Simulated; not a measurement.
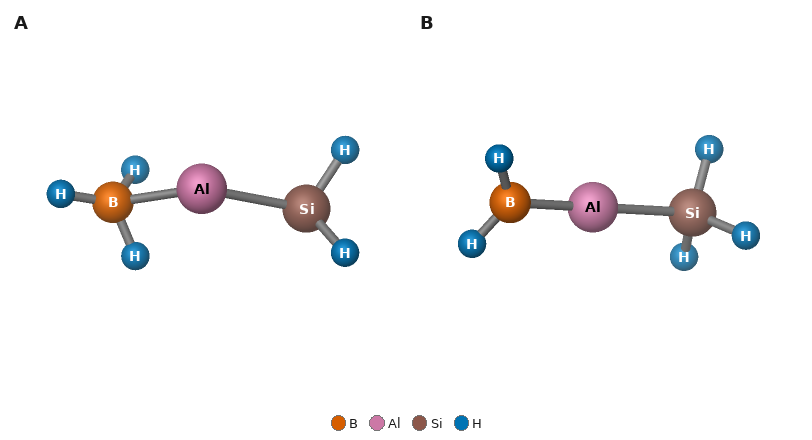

2 stationary structures of one formula. Charge 0, doublet. Geometries: PBE0-D4/def2-TZVP. Electronic energies: ωB97M-V/def2-TZVPP, without zero-point energy. No frequency run is at hand to confirm each as a minimum. Each is one conformer, not always the lowest.

### Which is lowest in energy, and by how much?

B is lowest; A lies 0.106 eV above it (Cs).

Give E(B) − E(A) in eV at these levels too: PBE-D4/def2-TZVPP; r2SCAN-D4/def2-TZVPP; PBE0-D4/def2-TZVPP; PBE0-D4/def2-TZVP; ωB97M-V/def2-TZVPP; B3LYP-D4/def2-TZVPP.

| level | E(B) − E(A) (eV) |
| --- | --- |
| PBE-D4/def2-TZVPP | +0.051 |
| r2SCAN-D4/def2-TZVPP | −0.031 |
| PBE0-D4/def2-TZVPP | −0.052 |
| PBE0-D4/def2-TZVP | −0.056 |
| ωB97M-V/def2-TZVPP | −0.106 |
| B3LYP-D4/def2-TZVPP | −0.090 |

Cost: 12 timed runs behind this (inputs of 8 atoms) took 3.9 to 54 s of wall time each (median 7.8 s), on 2 threads of Arm Neoverse V1. The hosts were shared, so the times are rough. The program was a development build.
